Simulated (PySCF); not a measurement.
**PbS (SMILES [S][Pb]) at 4 levels**

Wanted: a comparison of 4 runs (B2PLYP/def2-TZVPP, wB97M-V/def2-TZVPP, wB97X/def2-TZVPP, SCS-MP2/def2-TZVPP) of PbS. Input form: a Python script.

The calculation is run with PySCF 2.14.0.

2 further runs of the same task are left out: 2 set aside as unsound or not needed. Runs told in other sessions of the task aren't counted.

**1. The molecule**

PbS has 2 atoms, charge 0, and is taken as a singlet. As SMILES, `[S][Pb]`. The S1–Pb2 distance was set to 2.630 Å, away from the relaxed value.

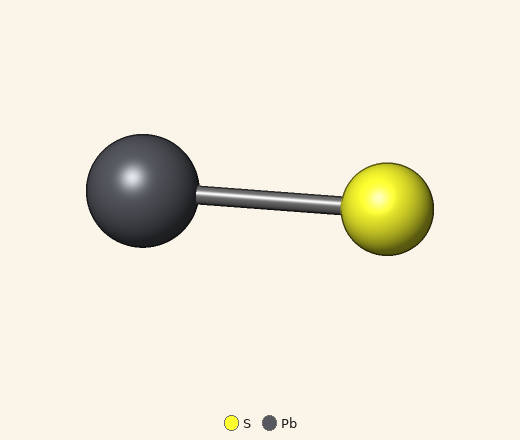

Viewed from a chosen angle; sulfur yellow, lead dark grey.

**2. The energy at B2PLYP/def2-TZVPP (core potential) (run 1)**

Contents of input.py:

```python
from pyscf import gto, dft, mp

mol = gto.M(
    atom='S 0.000000 0.000000 -0.343037; Pb 0.000000 0.000000 2.286863',
    ecp={'Pb': 'def2-svp'},
    spin=0,
    basis='def2-tzvpp',
    verbose=3,
    max_memory=1860,
    charge=0,
)

mf = dft.RKS(mol)
mf.xc = '0.53*HF + 0.47*B88, 0.73*LYP'
mf.conv_tol = 1e-10
mf.grids.level = 5
mf.kernel()
if not mf.converged:
    mf = mf.newton().run(mf.mo_coeff, mf.mo_occ)

pt = mp.MP2(mf, frozen=9).run()
energy = mf.e_tot + 0.27 * pt.e_corr
print('PT2 part  %.8f' % (0.27 * pt.e_corr))
print('E(%s) = %.9f' % ('B2PLYP', energy))
```

Run with:

```console
$ OMP_NUM_THREADS=1 python input.py
```

Log:

```text
converged SCF energy = -590.555328225723
E(RMP2) = -591.275103555013  E_corr = -0.719775329290004
E(SCS-RMP2) = -591.216348819212  E_corr = -0.661020593488401
PT2 part  -0.19433934
E(B2PLYP) = -590.749667565
```

Wall time 8.7 s (1 thread of Arm Neoverse V2, shared host); peak memory 0.43 GiB.

**3. The energy at wB97M-V/def2-TZVPP (core potential) (run 2)**

Contents of start.xyz:

```xyz
2

S      0.000000     0.000000    -0.343037
Pb     0.000000     0.000000     2.286863
```

Contents of run.py:

```python
from pyscf import gto, dft

mol = gto.M(
    atom='start.xyz',
    charge=0,
    verbose=3,
    ecp={'Pb': 'def2-svp'},
    basis='def2-tzvpp',
    max_memory=1860,
)

calc0 = dft.RKS(mol)
calc0.xc = 'wb97m-v'
calc0.grids.level = 5
calc0.conv_tol = 1e-10
calc0.nlcgrids.level = 1
calc0.kernel()
if not calc0.converged:
    calc0 = calc0.newton().run(calc0.mo_coeff, calc0.mo_occ)

e_final = calc0.e_tot
print(f'total energy: {e_final:.8f} hartree')
```

Run with:

```console
$ OMP_NUM_THREADS=1 python run.py
```

Log:

```text
converged SCF energy = -590.986377614018
total energy: -590.98637761 hartree
```

Wall time 31 s (1 thread of Arm Neoverse V2, shared host); peak memory 0.49 GiB.

Run 3 isn't shown in full; the table further down has it.

**4. The energy at SCS-MP2/def2-TZVPP (core potential) (run 4)**

Contents of calc.py:

```python
from pyscf import gto, scf, mp

system = gto.M(
    atom='''
S        0.000000       0.000000      -0.343037
Pb       0.000000       0.000000       2.286863
''',
    ecp={'Pb': 'def2-svp'},
    spin=0,
    basis='def2-tzvpp',
    max_memory=1860,
    verbose=3,
)

myscf = scf.RHF(system)
myscf.conv_tol = 1e-10
myscf.kernel()
if not myscf.converged:
    myscf = myscf.newton().run(myscf.mo_coeff, myscf.mo_occ)

pt = mp.MP2(myscf, frozen=9).run()
e_tot = myscf.e_tot + 1.2 * pt.e_corr_os + pt.e_corr_ss / 3
print('Final energy', e_tot)
```

Run with:

```console
$ OMP_NUM_THREADS=1 python calc.py
```

Log:

```text
converged SCF energy = -589.377989398688
E(RMP2) = -589.950021502118  E_corr = -0.572032103430035
E(SCS-RMP2) = -589.902627679019  E_corr = -0.524638280331099
Final energy -589.9026276790187
```

Wall time 1.9 s (1 thread of Arm Neoverse V2, shared host); peak memory 0.21 GiB.

**5. All runs side by side**

```csv
run,level,frozen core orbitals,nlc grid,energy (Eh),dipole moment (D) of the reference,HOMO energy (eV),LUMO energy (eV),wall time
1,B2PLYP/def2-TZVPP (core potential),9,–,-590.749668,6.28,-6.96,-2.15,8.7 s
2,wB97M-V/def2-TZVPP (core potential),–,1,-590.986378,6.16,-8.19,-1.35,31 s
3,wB97X/def2-TZVPP (core potential),–,–,-591.109403,6.43,-8.31,-1.37,14 s
4,SCS-MP2/def2-TZVPP (core potential),9,–,-589.902628,7.26,-8.21,-0.60,1.9 s
```

**6. Results**

```
                                          quantity          value
                               run 4: total energy  -589.90263 Eh
       run 4: dipole moment (Hartree–Fock density)         7.26 D
        run 4: HOMO energy (Hartree–Fock orbitals)       -8.21 eV
        run 4: LUMO energy (Hartree–Fock orbitals)       -0.60 eV
      run 4: HOMO–LUMO gap (Hartree–Fock orbitals)        7.60 eV
run 4: correlation energy (9 core orbitals frozen)     -524.6 mEh
```

In words: Over runs 1, 2, 3 the dipole moment (its size) runs from 6.16 D (wB97M-V/def2-TZVPP) to 6.43 D (wB97X/def2-TZVPP). Over runs 1, 2, 3 the HOMO–LUMO gap runs from 4.82 eV (B2PLYP/def2-TZVPP) to 6.94 eV (wB97X/def2-TZVPP). A double hybrid's value is that of its SCF part. Totals of different functionals can't be ranked against each other. All runs together took 56 s, the longest 31 s.
